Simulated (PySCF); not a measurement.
Run report: C₅H₈NOP, excited-state calculation

System: C₅H₈NOP.
Method: TDDFT PBE0/def2-SVP, vertical, gas phase, core orbitals frozen in the response (PySCF 2.14.0).

The geometry comes from this level: GFN2-xTB. It belongs to a series of runs on one base structure; here: PBE0/def2-SVP; 6 states; level_shift 0.2.

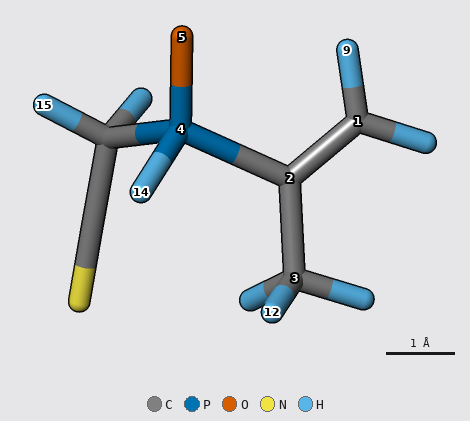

Fig. 1: The structure as given in the input (stick view, seen at a tilt; atoms are numbered from 1 in the order of the input). Bond lengths as drawn: C–C 1.33 to 1.49 Å, C–H 1.08 to 1.10 Å, C–N 1.14 Å, C–P 1.82 to 1.86 Å, H–P 1.40 Å and O–P 1.46 Å.

**The input**
```
{"job": {"kind": "uv", "xc": "PBE0", "basis": "def2-SVP", "nstates": 6, "ntriplets": 5, "tda": false, "scf": {"level_shift": 0.2}}, "charge": 0, "multiplicity": 1}
C     -2.123505    -0.297398     0.523603
C     -0.953129     0.294077     0.331247
C     -0.730955     1.583901    -0.382249
P      0.495217    -0.556512     1.021490
O      0.217807    -1.615104     1.990208
C      1.490552    -1.216714    -0.397943
C      1.978713    -0.210013    -1.285370
N      2.365438     0.605651    -1.987557
H     -2.180052    -1.222074     1.075685
H     -3.050265     0.114883     0.158345
H     -1.674460     1.998137    -0.729801
H     -0.255832     2.301700     0.285938
H     -0.068812     1.445649    -1.235971
H      1.304762     0.475884     1.501264
H      2.325520    -1.764563     0.052210
H      0.851405    -1.928560    -0.932510
```

The first line tells a small driver script what to run in PySCF; the rest is the geometry in Å.

Run as:
```bash
OMP_NUM_THREADS=1 python <driver script> task.json out
```

**The program's output**
```
final grid: 133144 points
cycle   1  E = -665.5263384407  dE =  1.327e+00  |g| = 1.062e+00  |ddm| = 4.322e+00
cycle   2  E = -665.2765851454  dE =  2.498e-01  |g| = 1.608e+00  |ddm| = 3.832e+00
cycle   3  E = -665.7534145955  dE = -4.768e-01  |g| = 3.757e-01  |ddm| = 1.557e+00
cycle   4  E = -665.7842901902  dE = -3.088e-02  |g| = 7.281e-02  |ddm| = 5.667e-01
cycle   5  E = -665.7857320858  dE = -1.442e-03  |g| = 1.781e-02  |ddm| = 1.850e-01
cycle   6  E = -665.7858023504  dE = -7.026e-05  |g| = 9.701e-03  |ddm| = 3.297e-02
cycle   7  E = -665.7858226303  dE = -2.028e-05  |g| = 3.280e-03  |ddm| = 1.127e-02
cycle   8  E = -665.7858249349  dE = -2.305e-06  |g| = 1.019e-03  |ddm| = 6.090e-03
cycle   9  E = -665.7858252467  dE = -3.118e-07  |g| = 1.962e-04  |ddm| = 2.238e-03
cycle  10  E = -665.7858252754  dE = -2.873e-08  |g| = 7.309e-05  |ddm| = 9.006e-04
cycle  11  E = -665.7858252816  dE = -6.170e-09  |g| = 3.379e-05  |ddm| = 3.770e-04
cycle  12  E = -665.7858252830  dE = -1.374e-09  |g| = 1.582e-05  |ddm| = 1.610e-04
cycle  13  E = -665.7858252833  dE = -3.070e-10  |g| = 7.456e-06  |ddm| = 7.266e-05
level shift removed, Fock matrix diagonalised once more
converged SCF energy = -665.7858252833

Static polarisability (au): isotropic 75.515, principal 56.102 75.838 94.606

Singlet excitations
state   eV       nm        f      main configurations
  1   5.9199    209.4   0.00282   H->L 0.81, H-2->L 0.12
  2   6.1667    201.1   0.01159   H-1->L 0.67, H-2->L 0.17, H->L 0.14
  3   7.1364    173.7   0.34805   H-2->L 0.64, H-1->L 0.24
  4   7.2234    171.6   0.03298   H->L+1 0.75, H-1->L+1 0.09
  5   7.2732    170.5   0.03506   H-1->L+1 0.68, H->L+1 0.12
  6   7.4219    167.1   0.00169   H->L+2 0.48, H-1->L+2 0.29, H-4->L+2 0.10

Triplet excitations (Tamm-Dancoff, eV): 4.2226 5.6489 5.9479 6.2232 6.8112
```

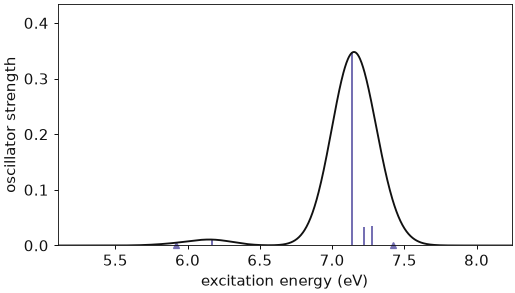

Fig. 2: Computed excitations as sticks (degenerate states added up, dark ones marked on the axis), with a Gaussian envelope of 0.35 eV full width at half maximum, scaled to the tallest. Of the 6 states the lowest lies at 5.92 eV (f = 0.003); the strongest line is at 7.14 eV, or 174 nm (f = 0.348).

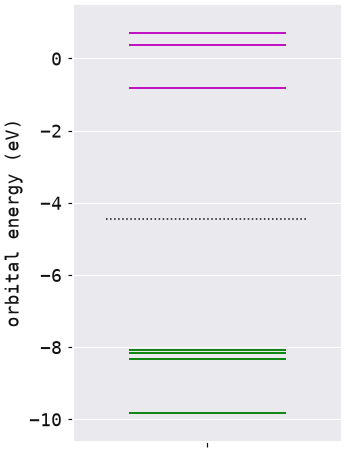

Fig. 3: Orbital energies near the frontier; the dotted line parts filled from empty levels, and levels within 0.02 eV of each other stand side by side. Highest filled −8.09 eV, lowest empty −0.82 eV, 7.27 eV apart.

**Results in brief**

```json
{"quantity": "outcome", "value": "converged"}
{"quantity": "total energy", "value": "−665.785825 hartree"}
{"quantity": "HOMO", "value": "−8.09 eV"}
{"quantity": "LUMO", "value": "−0.82 eV"}
{"quantity": "dipole moment", "value": "1.60 D"}
{"quantity": "mean polarisability", "value": "75.52 a.u."}
{"quantity": "lowest singlet excitation", "value": "5.92 eV"}
{"quantity": "hardware", "value": "1 CPU thread, shared host"}
{"quantity": "wall time", "value": "41 s"}
{"quantity": "peak memory", "value": "0.73 GiB"}
```

**Notes**

Settings noted for this run: PBE0/def2-SVP; 6 states; level_shift 0.2.

Hardware: one thread of Intel Xeon Platinum 8259CL. The machine was shared with other jobs.
